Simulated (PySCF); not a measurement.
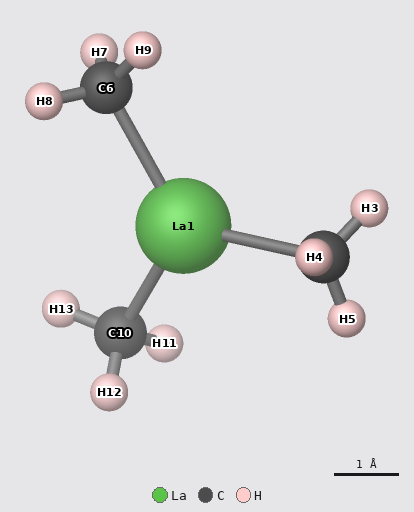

Starting structure of C3H9La. The picture is a ball-and-stick view, seen at a tilt.

The calculation used RKS r2SCAN, La def2-SVP with ECP46, C def2-SVP, H def2-SVP; non-relativistic Hamiltonian with scalar-relativistic core potentials; density fitting (PySCF 2.14.0).

Input
```
mol = gto.M(atom='''
La     0.00000     0.00000     0.00000
C      2.54600    -0.00000     0.00000
H      2.90927     0.51382    -0.89000
H      2.90927     0.51382     0.89000
H      2.90931    -1.02766     0.00000
C     -1.27300     2.20490     0.00000
H     -1.89962     2.26259    -0.89000
H     -1.89962     2.26259     0.89000
H     -0.56467     3.03337     0.00000
C     -1.27300    -2.20490     0.00000
H     -1.00965    -2.77641    -0.89000
H     -1.00965    -2.77641     0.89000
H     -2.34464    -2.00571     0.00000''',
    basis={'La': 'def2-SVP', 'C': 'def2-SVP', 'H': 'def2-SVP'},
    ecp={'La': 'def2-SVP'},
    charge=0, spin=0)
mf = dft.RKS(mol, xc='R2SCAN')
mf.grids.atom_grid = (50, 194)  # f atoms: at least (60, 302), unpruned
mf = mf.density_fit()  # La def2-universal-JKFIT, C def2-universal-JKFIT, H def2-universal-JKFIT
mf.conv_tol = 1e-08; mf.max_cycle = 55
mf.kernel(dm0)
# quasi-Newton relaxation in Cartesian coordinates to a largest gradient under 0.00045 Eh/bohr, steps kept in the point group
```

Launched with:
```bash
OMP_NUM_THREADS=2 python run.py
```

Where does the relaxation end?

The largest moves after the best rigid fit, 0.11 Å, are those of H5, H9 and H13. Largest moves by element: H 0.11 Å, C 0.04 Å. La stays in place. Near-neighbour distances that change, for instance: C10–H11 1.090 → 1.112 Å, La1–C10 2.546 → 2.526 Å. Among the angles between lasting bonds that change: La1–C10–H13 109.5° → 117.3°, H11–C10–H12 109.5° → 104.6°, H11–C10–H13 109.5° → 106.1°. After 11 geometry steps the energy has fallen by 0.131 eV. Largest force component: 1.3 eV/Å at the start, 0.0042 eV/Å at the end. Cost: 98 s on 2 threads of AMD EPYC 7R43 64-Core Processor (Zen 3) (shared host), peak memory 1.6 GiB.

The structure at the end:

```xyz
13

La    0.0000    0.0000    0.0000
C     2.5260   -0.0343    0.0000
H     2.9305    0.5120   -0.8796
H     2.9305    0.5120    0.8796
H     3.0210   -1.0259    0.0000
C    -1.2333    2.2047    0.0000
H    -1.9086    2.2819   -0.8796
H    -1.9086    2.2819    0.8796
H    -0.6220    3.1293    0.0000
C    -1.2927   -2.1704    0.0000
H    -1.0218   -2.7938   -0.8796
H    -1.0218   -2.7938    0.8796
H    -2.3990   -2.1033    0.0000
```

After the run, drawn alike:

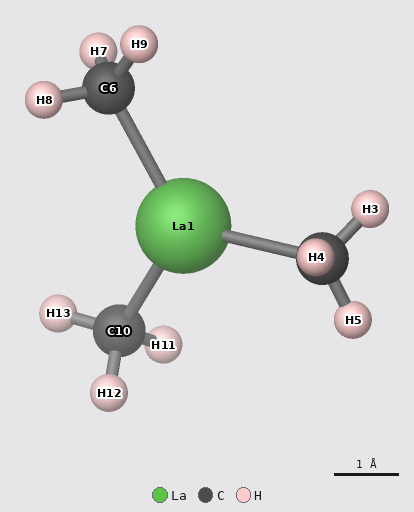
